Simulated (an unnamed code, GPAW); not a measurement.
# 1T-HfS2 bilayer, AB in an electric field, part 2 of 3

Wanted: the out-of-plane polarisability of 1T-HfS2 bilayer, AB.

GPAW 26.7.0 and the unnamed code; unnamed-code plane waves; layer without images along its normal, relaxation of atoms and in-plane cell, with D3(BJ) dispersion (the session's first sound run).

So far. Step 2 (Relaxation): The relaxation lowered the energy of the cell by 0.600 eV.

## Step 3: The slab's potential

With the geometry fixed, the planar mean of the potential gives the vacuum level on each side.

This step: GPAW, PAW setups; slab in vacuum (GPAW 26.7.0).

The cell differs from the one that the last finished run ended in (c 42.649 → 22.834 Å).

File run.py:

```python
import json
import numpy as np
from ase import Atoms
from gpaw import GPAW, PW

slab = Atoms(
    ['S', 'Hf', 'S', 'S', 'Hf', 'S'],
    positions=[
        [1.80748, 1.04355, 7.00000],
        [-0.00000, 0.00000, 8.45610],
        [0.00000, 2.08710, 9.90875],
        [-0.00000, -0.00000, 12.92510],
        [0.00000, 2.08710, 14.37775],
        [1.80748, 1.04355, 15.83385]],
    cell=[[3.61496, -0.0, 0.0], [-1.80748, 3.13065, 0.0], [0.0, 0.0, 22.8339]],
    pbc=[True, True, False])

slab.calc = GPAW(mode=PW(400), xc='PBE', kpts={'size': (9, 9, 1), 'gamma': True},
                 occupations={'name': 'fermi-dirac', 'width': 0.05}, nbands='140%',
                 convergence={'density': 1e-05}, maxiter=200,
                 poissonsolver={'dipolelayer': 'xy'},
                 symmetry={'tolerance': 1e-3}, txt='slab.txt')
result = {}
energy = slab.get_potential_energy()
fermi = slab.calc.get_fermi_level()
v = slab.calc.get_electrostatic_potential().mean((0, 1)) - fermi
n = slab.calc.get_pseudo_density().mean((0, 1))
L = slab.cell[2, 2]
z = np.arange(len(v)) * L / len(v)
low, high = slab.positions[:, 2].min(), slab.positions[:, 2].max()
below, above = np.interp([low - 4.8, high + 4.8], z, v)
slopes = [np.interp(x, z, np.gradient(v, z)) for x in (low - 4.8, high + 4.8)]
eps = np.array([[slab.calc.get_eigenvalues(k, s) for k in range(len(slab.calc.get_ibz_k_points()))]
                for s in range(slab.calc.get_number_of_spins())]) - fermi
top, bottom = eps[eps < 0].max(), eps[eps > 0].min()
dipole = slab.get_dipole_moment()[2]
print(f'energy {energy:.4f} eV, Fermi level {fermi:.4f} eV, dipole {dipole:.5f} e A')
print(f'potential 4.8 A off the faces, from the Fermi level: lower {below:.4f} eV, upper {above:.4f} eV')
print(f'slope of the potential there: lower {slopes[0]:.5f}, upper {slopes[1]:.5f} eV/A')
print(f'nearest levels on the mesh: {top:.4f} and {bottom:.4f} eV')
print('magnetic moment', round(slab.get_magnetic_moment(), 3))
result.update(energy=energy, fermi=fermi, dipole=dipole, below=below, above=above, slopes=slopes, edges=[top, bottom],
              z=z.tolist(), v=v.tolist(), n=n.tolist(), positions=slab.positions.tolist(),
              forces=slab.get_forces(apply_constraint=False).tolist(), moments=slab.get_magnetic_moments().tolist())
json.dump(result, open('result.json', 'w'))
```

On the command line:

```sh
$ OMP_NUM_THREADS=1 OPENBLAS_NUM_THREADS=2 python run.py
```

The program printed:

```text
energy -40.7718 eV, Fermi level 0.1810 eV, dipole -0.00018 e A
potential 4.8 A off the faces, from the Fermi level: lower 5.8140 eV, upper 5.8140 eV
slope of the potential there: lower -0.00002, upper 0.00002 eV/A
nearest levels on the mesh: -0.5192 and 0.5642 eV
magnetic moment 0.0
```

This step gave:

```
dipole along the normal                    : -1.80e-4 e·Å
levels nearest the Fermi level on the mesh : -0.5192, 0.5642 eV from the Fermi level
upper work function                        : 5.814 eV
lower work function                        : 5.814 eV
upper ionisation energy                    : 6.333 eV
```

The electrostatic potential energy of an electron (without an applied field's), less the Fermi level, planar mean oscillates, so the rows of the table below give means over windows of 2.5 Å about each position, cut where the curve ends. Its maxima inside the range that stand out by 2 % of the span (Å: eV): 7.6: -6.26, 9.3: -6.34, 11.4: 5.11, 13.5: -6.34, 15.2: -6.26. Its minima: 7.0: -13.8, 8.5: -17.7, 9.9: -13.8, 12.9: -13.8, 14.4: -17.7, 15.9: -13.8.

The electrostatic potential energy of an electron (without an applied field's), less the Fermi level, planar mean by z; means over each step:

| z (Å) | electrostatic potential energy of an electron (without an applied field's), less the Fermi level, planar mean (eV) |
| --- | --- |
| 0.0 | 5.81 |
| 2.5 | 5.81 |
| 5.0 | 5.33 |
| 7.5 | -9.98 |
| 10.0 | -5.24 |
| 12.5 | -3.12 |
| 15.0 | -11.3 |
| 17.5 | 4.47 |
| 20.0 | 5.81 |
| 22.5 | 5.81 |

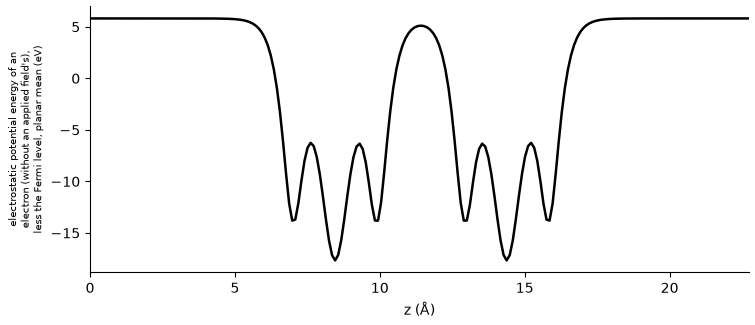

Electrostatic potential energy of an electron (without an applied field's), less the Fermi level, planar mean against z.

Pseudo valence density, planar mean against z:

| z (Å) | pseudo valence density, planar mean (e/Å³) |
| --- | --- |
| 3 | 7.7e-6 |
| 4 | 1.7e-4 |
| 5 | 0.00412 |
| 6 | 0.0964 |
| 7 | 0.334 |
| 8 | 0.563 |
| 9 | 0.508 |
| 10 | 0.332 |
| 11 | 0.0764 |
| 12 | 0.121 |
| 13 | 0.356 |
| 14 | 0.634 |
| 15 | 0.456 |
| 16 | 0.337 |
| 17 | 0.0591 |
| 18 | 0.00235 |
| 19 | 1.0e-4 |
| 20 | 4.7e-6 |

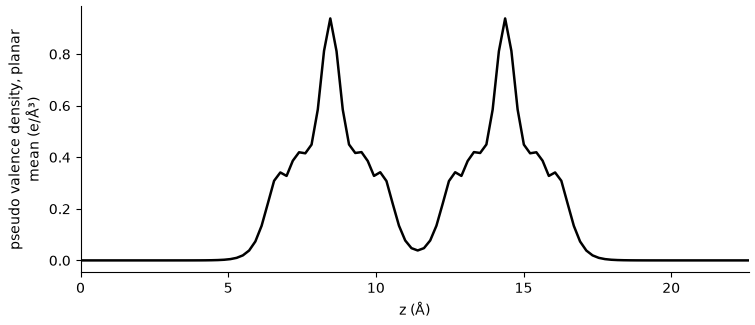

Pseudo valence density, planar mean against z.

Force by atom:

| atom | x (eV/Å) | y (eV/Å) | z (eV/Å) | size |
| --- | --- | --- | --- | --- |
| S1 | 0.000 | 0.000 | -0.115 | 0.115 |
| Hf2 | 0.000 | 0.000 | -0.071 | 0.071 |
| S3 | 0.000 | 0.000 | 0.004 | 0.004 |
| S4 | 0.000 | 0.000 | -0.004 | 0.004 |
| Hf5 | 0.000 | 0.000 | 0.071 | 0.071 |
| S6 | 0.000 | 0.000 | 0.115 | 0.115 |

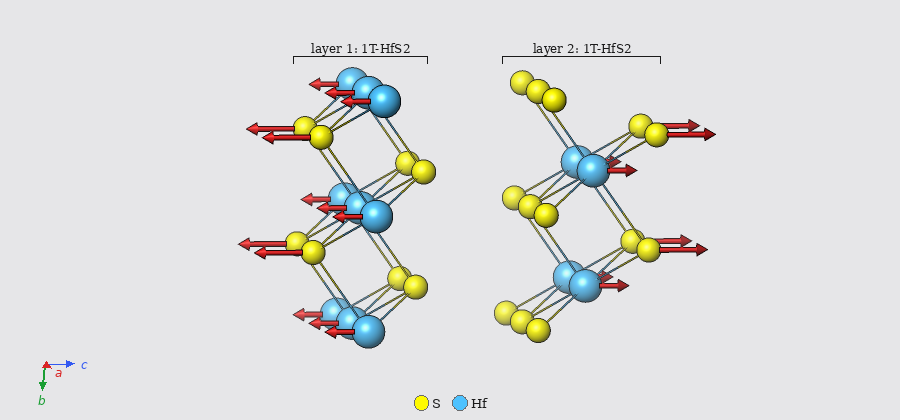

Force as arrows, the longest 0.115 eV/Å. Bonds to atoms that aren't drawn are left out. 2×2×1 cells are drawn. Some periodic images of atoms are drawn too.

The layer is gapped, so the Fermi level lies somewhere inside the gap, set by smearing and numerics, and these work functions are no property of the material; the band edges below the vacuum level are. The potential is flat to 2.0e-5 eV/Å where it is read, so the vacuum is wide enough. The geometry is the other program's minimum (found with a dispersion term); here the largest force on a free atom is 0.11 eV/Å.

## Step 4: Field on

A uniform field along the normal polarises the slab; the atoms stay fixed, so this is the electronic response alone.

run.py: that of step 3 with these lines changed.

```diff
@@ -4,2 +4,3 @@
 from gpaw import GPAW, PW
+from gpaw.external import ConstantElectricField
 
@@ -21,2 +22,3 @@
                  poissonsolver={'dipolelayer': 'xy'},
+                 external=ConstantElectricField(-0.2, [0, 0, 1]),
                  symmetry={'tolerance': 1e-3}, txt='slab.txt')
```

The program printed:

```text
energy -40.7837 eV, Fermi level 0.1957 eV, dipole -0.11857 e A
potential 4.8 A off the faces, from the Fermi level: lower 4.8524 eV, upper 6.7484 eV
slope of the potential there: lower 0.00002, upper 0.00007 eV/A
nearest levels on the mesh: -0.4486 and 0.5041 eV
magnetic moment 0.0
```

Numbers from this step:

```yaml
dipole_along_the_normal: -0.1186 e·Å
levels_nearest_the_fermi_level_on_the_mesh: -0.4486, 0.5041 eV from the Fermi level
potential_below_the_slab_the_applied_field_s_own_ramp_left_out: 4.852 eV from the Fermi level
potential_above_the_slab_the_applied_field_s_own_ramp_left_out: 6.748 eV from the Fermi level
```

The electrostatic potential energy of an electron (without an applied field's), less the Fermi level, planar mean oscillates, so the rows of the table below give means over windows of 1 Å about each position, cut where the curve ends. Its maxima inside the range that stand out by 2 % of the span (Å: eV): 7.6: -6.91, 9.3: -6.67, 11.4: 5.10, 13.5: -6.03, 15.2: -5.64, 20.8: 6.75. Its minima: 7.0: -14.6, 8.5: -18.2, 9.8: -14.0, 12.9: -13.6, 14.4: -17.2, 15.9: -13.1.

The electrostatic potential energy of an electron (without an applied field's), less the Fermi level, planar mean by z; means over each step:

| z (Å) | electrostatic potential energy of an electron (without an applied field's), less the Fermi level, planar mean (eV) |
| --- | --- |
| 0 | 5.21 |
| 1 | 4.85 |
| 2 | 4.85 |
| 3 | 4.85 |
| 4 | 4.85 |
| 5 | 4.75 |
| 6 | 2.39 |
| 7 | -10.4 |
| 8 | -11.9 |
| 9 | -10.9 |
| 10 | -9.29 |
| 11 | 3.69 |
| 12 | 2.61 |
| 13 | -9.73 |
| 14 | -11.8 |
| 15 | -9.23 |
| 16 | -7.61 |
| 17 | 5.21 |
| 18 | 6.68 |
| 19 | 6.75 |
| 20 | 6.75 |
| 21 | 6.75 |
| 22 | 6.74 |

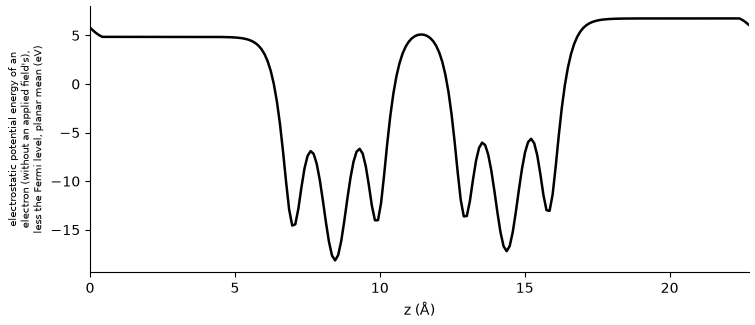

Electrostatic potential energy of an electron (without an applied field's), less the Fermi level, planar mean, plotted against z.

Force by atom:

| atom | x (eV/Å) | y (eV/Å) | z (eV/Å) | size |
| --- | --- | --- | --- | --- |
| S1 | 0.000 | 0.000 | -0.075 | 0.075 |
| Hf2 | 0.000 | 0.000 | -0.151 | 0.151 |
| S3 | 0.000 | 0.000 | 0.044 | 0.044 |
| S4 | 0.000 | 0.000 | 0.034 | 0.034 |
| Hf5 | 0.000 | 0.000 | -0.009 | 0.009 |
| S6 | 0.000 | 0.000 | 0.157 | 0.157 |

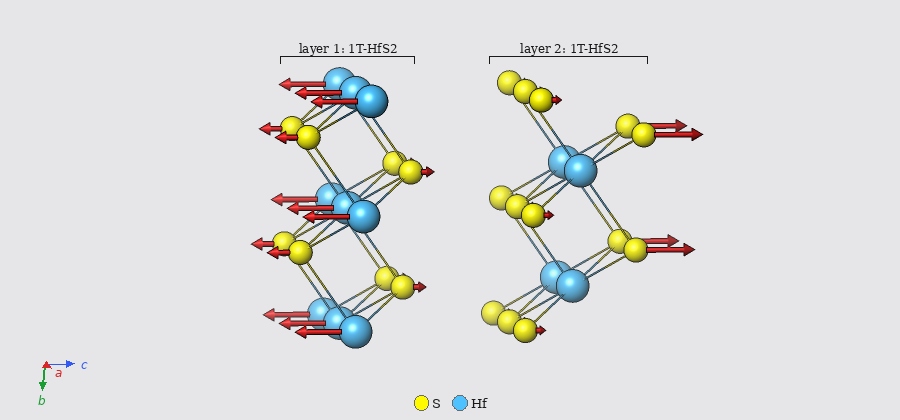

Force as arrows, the longest 0.157 eV/Å. Bonds to atoms that aren't drawn are left out. 2×2×1 cells are drawn. Some periodic images of atoms are drawn too.

The dipole is now -0.119 e Å, against -1.8e-4 in the run without a field.

## Step 5: Field on

run.py: that of step 4 with these lines changed.

```diff
@@ -22,3 +22,3 @@
                  poissonsolver={'dipolelayer': 'xy'},
-                 external=ConstantElectricField(-0.2, [0, 0, 1]),
+                 external=ConstantElectricField(-0.1, [0, 0, 1]),
                  symmetry={'tolerance': 1e-3}, txt='slab.txt')
```

The program printed:

```text
energy -40.7748 eV, Fermi level 0.1871 eV, dipole -0.05927 e A
potential 4.8 A off the faces, from the Fermi level: lower 5.3343 eV, upper 6.2821 eV
slope of the potential there: lower 0.00000, upper 0.00004 eV/A
nearest levels on the mesh: -0.4929 and 0.5455 eV
magnetic moment 0.0
```

This step gave:

| Property | Result |
| --- | --- |
| dipole along the normal | -0.05927 e·Å |
| levels nearest the Fermi level on the mesh | -0.4929, 0.5455 eV from the Fermi level |
| potential below the slab, the applied field's own ramp left out | 5.334 eV from the Fermi level |
| potential above the slab, the applied field's own ramp left out | 6.282 eV from the Fermi level |

The electrostatic potential energy of an electron (without an applied field's), less the Fermi level, planar mean oscillates, so the rows of the table below give means over windows of 2.5 Å about each position, cut where the curve ends. Its maxima inside the range that stand out by 2 % of the span (Å: eV): 7.6: -6.58, 9.3: -6.50, 11.4: 5.11, 13.5: -6.18, 15.2: -5.95. Its minima: 7.0: -14.2, 8.5: -17.9, 9.9: -13.9, 12.9: -13.7, 14.4: -17.4, 15.9: -13.4.

Table of electrostatic potential energy of an electron (without an applied field's), less the Fermi level, planar mean by z; means over each step:

| z (Å) | electrostatic potential energy of an electron (without an applied field's), less the Fermi level, planar mean (eV) |
| --- | --- |
| 0.0 | 5.41 |
| 2.5 | 5.33 |
| 5.0 | 4.86 |
| 7.5 | -10.3 |
| 10.0 | -5.34 |
| 12.5 | -3.06 |
| 15.0 | -11.0 |
| 17.5 | 4.92 |
| 20.0 | 6.28 |
| 22.5 | 6.25 |

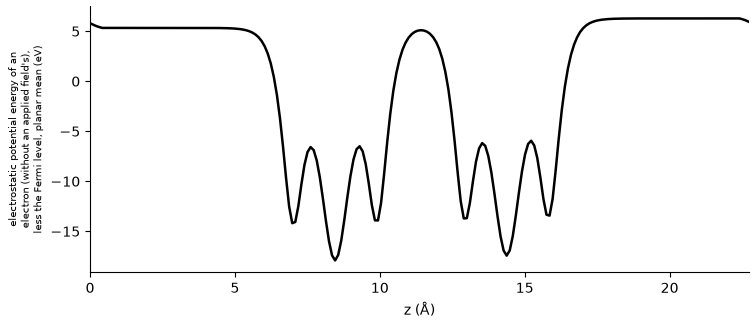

Electrostatic potential energy of an electron (without an applied field's), less the Fermi level, planar mean against z.

Force by atom:

| atom | x (eV/Å) | y (eV/Å) | z (eV/Å) | size |
| --- | --- | --- | --- | --- |
| S1 | 0.000 | 0.000 | -0.095 | 0.095 |
| Hf2 | 0.000 | 0.000 | -0.111 | 0.111 |
| S3 | 0.000 | 0.000 | 0.024 | 0.024 |
| S4 | 0.000 | 0.000 | 0.016 | 0.016 |
| Hf5 | 0.000 | 0.000 | 0.031 | 0.031 |
| S6 | 0.000 | 0.000 | 0.136 | 0.136 |

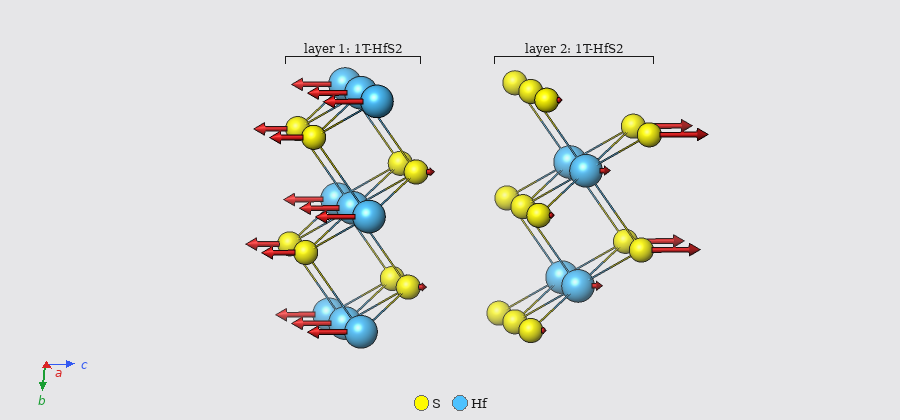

Force as arrows, the longest 0.136 eV/Å. Bonds to atoms that aren't drawn are left out. 2×2×1 cells are drawn. Some periodic images of atoms are drawn too.

The dipole is now -0.0593 e Å, against -1.8e-4 in the run without a field.

## Step 6: In a field

run.py: that of step 5 with these lines changed.

```diff
@@ -22,3 +22,3 @@
                  poissonsolver={'dipolelayer': 'xy'},
-                 external=ConstantElectricField(-0.1, [0, 0, 1]),
+                 external=ConstantElectricField(-0.05, [0, 0, 1]),
                  symmetry={'tolerance': 1e-3}, txt='slab.txt')
```

The program printed:

```text
energy -40.7726 eV, Fermi level 0.1829 eV, dipole -0.02963 e A
potential 4.8 A off the faces, from the Fermi level: lower 5.5753 eV, upper 6.0492 eV
slope of the potential there: lower -0.00001, upper 0.00003 eV/A
nearest levels on the mesh: -0.5107 and 0.5591 eV
magnetic moment 0.0
```

The electrostatic potential energy of an electron (without an applied field's), less the Fermi level, planar mean oscillates, so the rows of the table below give means over windows of 2 Å about each position, cut where the curve ends. Its maxima inside the range that stand out by 2 % of the span (Å: eV): 7.6: -6.42, 9.3: -6.42, 11.4: 5.11, 13.5: -6.26, 15.2: -6.10. Its minima: 7.0: -14.0, 8.5: -17.8, 9.9: -13.9, 12.9: -13.8, 14.4: -17.5, 15.9: -13.6.

Table of electrostatic potential energy of an electron (without an applied field's), less the Fermi level, planar mean by z; means over each step:

| z (Å) | electrostatic potential energy of an electron (without an applied field's), less the Fermi level, planar mean (eV) |
| --- | --- |
| 0 | 5.62 |
| 2 | 5.58 |
| 4 | 5.56 |
| 6 | 0.713 |
| 8 | -12.0 |
| 10 | -5.75 |
| 12 | -0.0162 |
| 14 | -11.5 |
| 16 | -4.95 |
| 18 | 5.89 |
| 20 | 6.05 |
| 22 | 6.04 |

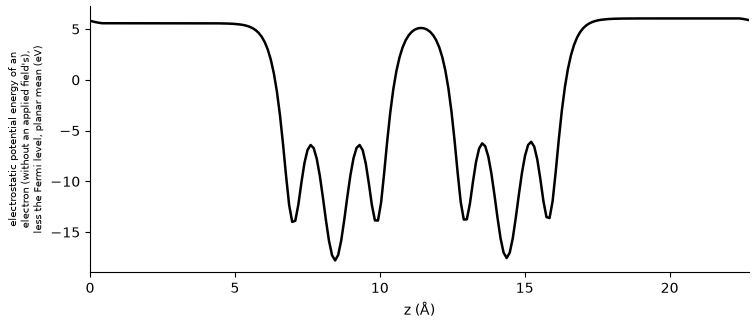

Electrostatic potential energy of an electron (without an applied field's), less the Fermi level, planar mean against z.

## Step 7: In a field

run.py: that of step 6 with these lines changed.

```diff
@@ -22,3 +22,3 @@
                  poissonsolver={'dipolelayer': 'xy'},
-                 external=ConstantElectricField(-0.05, [0, 0, 1]),
+                 external=ConstantElectricField(0.05, [0, 0, 1]),
                  symmetry={'tolerance': 1e-3}, txt='slab.txt')
```

The program printed:

```text
energy -40.7726 eV, Fermi level 0.1829 eV, dipole 0.02963 e A
potential 4.8 A off the faces, from the Fermi level: lower 6.0492 eV, upper 5.5753 eV
slope of the potential there: lower -0.00003, upper 0.00001 eV/A
nearest levels on the mesh: -0.5107 and 0.5591 eV
magnetic moment 0.0
```

## Step 8: Field on

run.py: that of step 7 with these lines changed.

```diff
@@ -22,3 +22,3 @@
                  poissonsolver={'dipolelayer': 'xy'},
-                 external=ConstantElectricField(0.05, [0, 0, 1]),
+                 external=ConstantElectricField(0.1, [0, 0, 1]),
                  symmetry={'tolerance': 1e-3}, txt='slab.txt')
```

The program printed:

```text
energy -40.7748 eV, Fermi level 0.1871 eV, dipole 0.05927 e A
potential 4.8 A off the faces, from the Fermi level: lower 6.2821 eV, upper 5.3344 eV
slope of the potential there: lower -0.00004, upper -0.00000 eV/A
nearest levels on the mesh: -0.4929 and 0.5455 eV
magnetic moment 0.0
```

The dipole is now 0.0593 e Å, against -1.8e-4 in the run without a field.

## Step 9: In a field

run.py: that of step 8 with these lines changed.

```diff
@@ -22,3 +22,3 @@
                  poissonsolver={'dipolelayer': 'xy'},
-                 external=ConstantElectricField(0.1, [0, 0, 1]),
+                 external=ConstantElectricField(0.2, [0, 0, 1]),
                  symmetry={'tolerance': 1e-3}, txt='slab.txt')
```

The program printed:

```text
energy -40.7837 eV, Fermi level 0.1957 eV, dipole 0.11857 e A
potential 4.8 A off the faces, from the Fermi level: lower 6.7484 eV, upper 4.8524 eV
slope of the potential there: lower -0.00007, upper -0.00002 eV/A
nearest levels on the mesh: -0.4486 and 0.5041 eV
magnetic moment 0.0
```

[end of part 2 of 3]

[Logs are printed without paths, hosts, clocks, repeated set-up lines and the standing remarks that a program may print on its own settings, such as how far it seeks lower states.]

[Hosts, paths, dates, database ids (printed as entryN), source tags and the programs' standing remarks are cut or masked in the printed files.]
